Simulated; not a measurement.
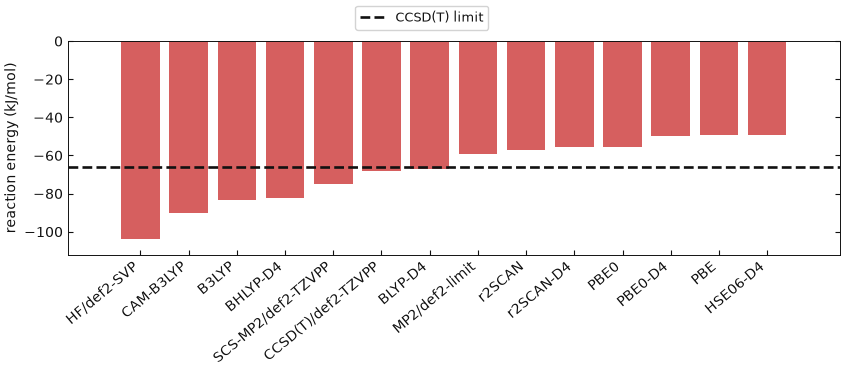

Electronic reaction energy of AlSiH₅SO (O[SiH]([AlH2])S) + HF (F) → AlSiH₄OF (O[SiH](F)[AlH2]) + H₂S (S) (SMILES in brackets) at several levels (functionals in def2-TZVPP unless a basis is named), isolated molecules at PBE0-D4 triple-zeta geometries, minima by their frequencies, no zero-point or thermal terms. The line is frozen-core CCSD(T) at the basis limit (MP2 extrapolated from triple and quadruple zeta, plus CCSD(T) less MP2 in a smaller set). No dispersion term is added to CAM-B3LYP, B3LYP, r2SCAN, PBE0 and PBE. The distance of HF/def2-SVP, SCS-MP2/def2-TZVPP and CCSD(T)/def2-TZVPP to the limit includes basis error.

Which level comes closest to the line (CCSD(T) limit), and which misses most?

Closest BLYP-D4 (−67.1 kJ/mol), against −66.0 kJ/mol; farthest HF/def2-SVP (−103.9 kJ/mol).

What range do the values span, the line included?

From −103.9 kJ/mol (HF/def2-SVP) to −49.0 kJ/mol (HSE06-D4).
